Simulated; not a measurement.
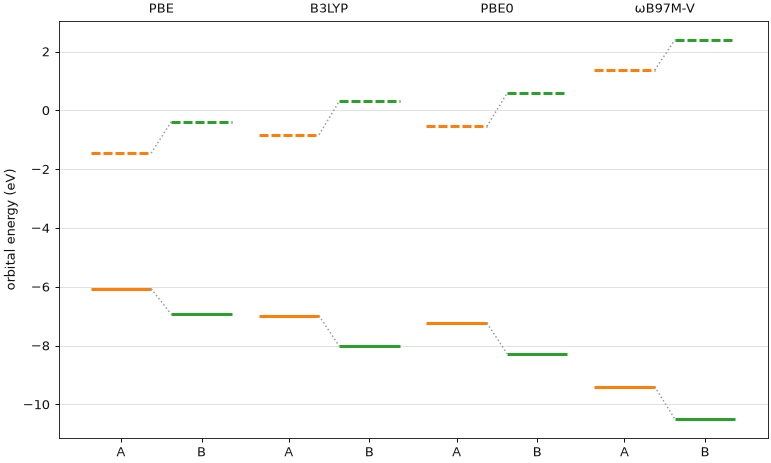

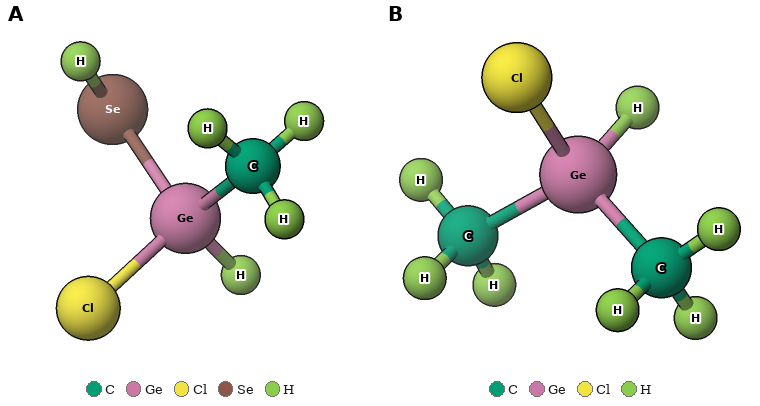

One change: A, CH₅ClGeSe (SMILES [CH3][Ge@@H]([Cl])[SeH]), becomes B, C₂H₇ClGe (SMILES [CH3][GeH]([CH3])[Cl]). SeH on Ge is replaced by CH₃. HOMO (solid) and LUMO (dashed) computed in def2-TZVPP at PBE0-D4/def2-TZVP geometries, both minima by their frequencies, gas phase. Empty levels above zero depend strongly on the basis.

**What does the change do to HOMO and LUMO?**

PBE: the HOMO falls by 0.87 eV, the LUMO rises by 1.07 eV, and the separation goes from 4.61 to 6.55 eV. B3LYP: the HOMO falls by 1.03 eV, the LUMO rises by 1.13 eV, and the separation goes from 6.15 to 8.32 eV. PBE0: the HOMO falls by 1.04 eV, the LUMO rises by 1.12 eV, and the separation goes from 6.68 to 8.85 eV. ωB97M-V: the HOMO falls by 1.10 eV, the LUMO rises by 1.03 eV, and the separation goes from 10.76 to 12.89 eV.

**Do the functionals agree on the effect?**

They agree on the direction for both levels; the HOMO shift lies between −1.10 and −0.87 eV and the LUMO shift between 1.03 and 1.13 eV, while the separations themselves differ by up to 6.3 eV between functionals.
